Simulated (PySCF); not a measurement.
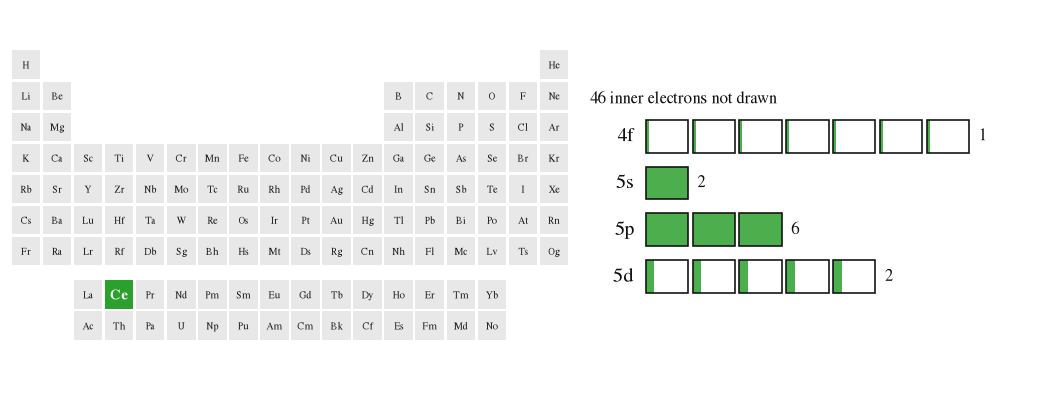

Figure 1. Left, the place of cerium in the periodic table; right, the outer shells of the nominal configuration: a box for each of the 2l + 1 orbitals, shaded by the share of the shell that is filled, with the electron count at the right.

**Atomic calculation for Ce⁺**

System: Ce⁺, configuration 1s2 2s2 2p6 3s2 3p6 3d10 4s2 4p6 4d10 4f1 5s2 5p6 5d2, multiplicity 4.
Method: unrestricted M06-2X, jorge-DZP-DKH, spin-free X2C-1e, Gaussian nucleus (PySCF).

### Input
```python
from pyscf import gto, scf, dft, mp, cc
import basis_set_exchange as bse
mol = gto.M(atom="Ce 0 0 0", charge=1, spin=3, symmetry="D2h",
            basis=gto.basis.parse(bse.get_basis("jorge-DZP-DKH", elements=["Ce"], fmt="nwchem", header=False)),
            nucmod="G")
mf = dft.UKS(mol, xc="M062X").sfx2c1e()
mf.irrep_nelec = {'Ag': (10, 9), 'B1g': (3, 2), 'B2g': (2, 2), 'B3g': (2, 2), 'B1u': (5, 4), 'B2u': (4, 4), 'B3u': (4, 4)}
mf.kernel()
```

The script is an equivalent of what the driver set up; the driver started from orbitals of its own, so the log can be shorter than this script's would be, and it computed the properties (radii, ⟨L²⟩, response) afterwards. It also set what the script leaves out: ang = 14. It held the occupations shell by shell, which the script's counts by irreducible representation don't always enforce.

Hardware: 1 thread of Arm Neoverse V2, 108 GiB of memory available, shared host.

The run was one of a batch that the task file lists, launched with:
```bash
OMP_NUM_THREADS=1 python <driver script> TASK.json OUT
```

### Output (extracts)
```
damping factor = 0
level_shift factor = 0
DIIS = <class 'pyscf.scf.diis.CDIIS'>
diis_start_cycle = 1
diis_space = 10
diis_damp = 0
SCF conv_tol = 1e-09
SCF conv_tol_grad = None
number electrons alpha = 30  beta = 27
XC functionals = M062X
    Y. Zhao and D. G. Truhlar.,  Theor. Chem. Acc. 120, 215 (2008)
    Y. Zhao and D. G. Truhlar.,  Theor. Chem. Acc. 120, 215 (2008)
cycle= 1 E= -8853.10690468359  delta_E= -0.0172  |g|= 0.0482  |ddm|= 0.498
cycle= 2 E= -8853.10842290006  delta_E= -0.00152  |g|= 0.0203  |ddm|= 0.157
cycle= 3 E= -8853.10877760577  delta_E= -0.000355  |g|= 0.00546  |ddm|= 0.0615
cycle= 4 E= -8853.1090590162  delta_E= -0.000281  |g|= 0.00386  |ddm|= 0.068
cycle= 5 E= -8853.10937440674  delta_E= -0.000315  |g|= 0.00254  |ddm|= 0.111
cycle= 6 E= -8853.10948968024  delta_E= -0.000115  |g|= 0.000854  |ddm|= 0.117
cycle= 7 E= -8853.10948165892  delta_E= 8.02e-06  |g|= 0.00103  |ddm|= 0.0295
cycle= 8 E= -8853.1094917096  delta_E= -1.01e-05  |g|= 5.9e-05  |ddm|= 0.0219
cycle= 9 E= -8853.10949171397  delta_E= -4.37e-09  |g|= 4.8e-05  |ddm|= 0.00132
cycle= 10 E= -8853.10949172265  delta_E= -8.68e-09  |g|= 1.88e-05  |ddm|= 0.000633
cycle= 11 E= -8853.10949172181  delta_E= 8.42e-10  |g|= 1.92e-05  |ddm|= 0.000135
converged SCF energy = -8853.10949172181  <S^2> = 3.7513621  2S+1 = 4.000681
```

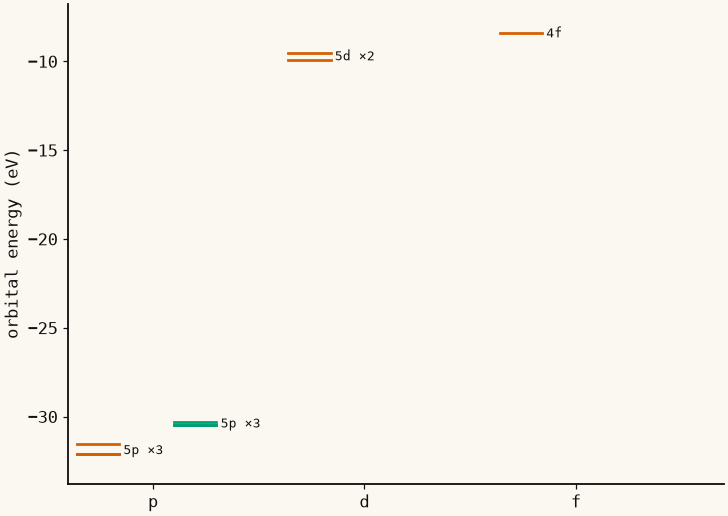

Figure 2. Orbital energies of the mean field, from the top down to −32.1 eV, by angular momentum, α spin at the left of each column and β at the right; ×n counts the orbitals under one label. The highest filled orbital is 4f α at −8.44 eV, the lowest empty one f α at −7.33 eV.

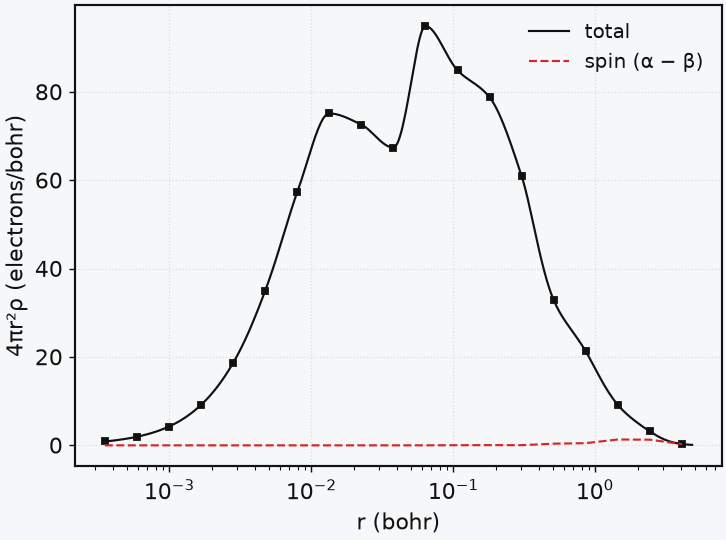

Figure 3. Spherically averaged radial density 4πr²ρ of the mean field and its spin part; markers are the stored points, which are sparse, and the line is a monotone interpolation between them. The largest stored value is 94.9 electrons/bohr at r = 0.064 bohr. Root-mean-square radii of the shells: 4p 0.718, 4d 0.795, 5s 1.62, 5p 1.86, 4f 1.91, 5d 2.82 bohr.

### Outcome

| quantity | value |
| --- | --- |
| outcome | converged |
| total energy | −8853.1095 hartree |
| ⟨S²⟩ | 3.751 |
| ⟨L²⟩ | 23.64 |
| SCF iterations | 11 |
| wall time | 0.53 s |

### What is odd here

This input holds a deliberate oddity: grid misses charge; angular grid far too coarse. The program ran to the end. Its numbers are those of this setting; this run alone doesn't show how far the oddity moves them. Radii and densities are those of the two-component orbitals, without the picture-change correction, so the innermost s shells come out slightly too small (about 1 % for 1s near Z = 40, more for heavier atoms). ⟨L²⟩ departs from that of the intended term, so the determinant mixes terms.
